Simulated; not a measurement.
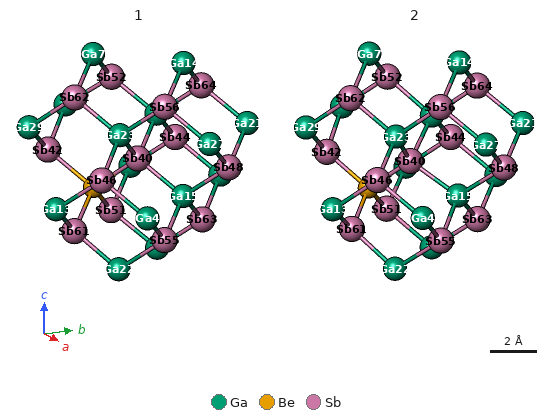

Two geometries of a defect cell of composition Ga$_{31}$BeSb$_{32}$, drawn at one scale. One is the start of a relaxation, the other its converged end. A ball-and-stick model of the atoms within 5.8 Å of the atom that moves most (axes of the cell of the calculation (origin shifted)), seen slightly off an axis.

The calculation used an electronic-structure code, DFT, PBEsol, PAW, plane waves. Set-up: plane-wave cutoff 420 eV; k-point mesh 1 × 1 × 1; mesh shifted by (0.25, 0.25, 0.25); collinear spin; atoms relaxed in a fixed cell; force threshold 0.03 eV/Å; at most 80 steps.

Which geometry has the lower energy?

Answer. Structure 2 is the relaxed one. The atom that moves furthest is a Sb atom (0.22 Å along [−1 −1 −1]). Largest moves by element: Sb 0.22 Å, Ga 0.10 Å, Be 0.05 Å. The cell doesn't change. Near-neighbour distances that change, for instance: Be–Sb 2.678 → 2.470 Å, Be–Sb 2.648 → 2.465 Å, Be–Sb 2.621 → 2.458 Å, Ga–Sb 2.564 → 2.644 Å. Bond angles that change, for instance: Sb–Ga–Sb 108.9° → 114.9°, Sb–Ga–Sb 109.9° → 115.1°, Ga–Sb–Be 109.0° → 113.5°. Over 3 geometry steps the energy falls by 0.764 eV per cell of the calculation. The largest force component goes from 1.1 to 0.014 eV/Å. The program noted that the starting moments weren't kept.

Cost: the PBEsol relaxation behind this (64 atoms in its input) needed 16 s (wall time) on one NVIDIA GB300 GPU, with 8 threads of Arm Neoverse V2. Command: `dft run in.yaml --threads 8 --pin off --max-ram 118750MiB --runs-dir r --events-out ev --progress --plain --backend cuda --devices 0,`. The host was shared, so the time is rough. The program was a development build.
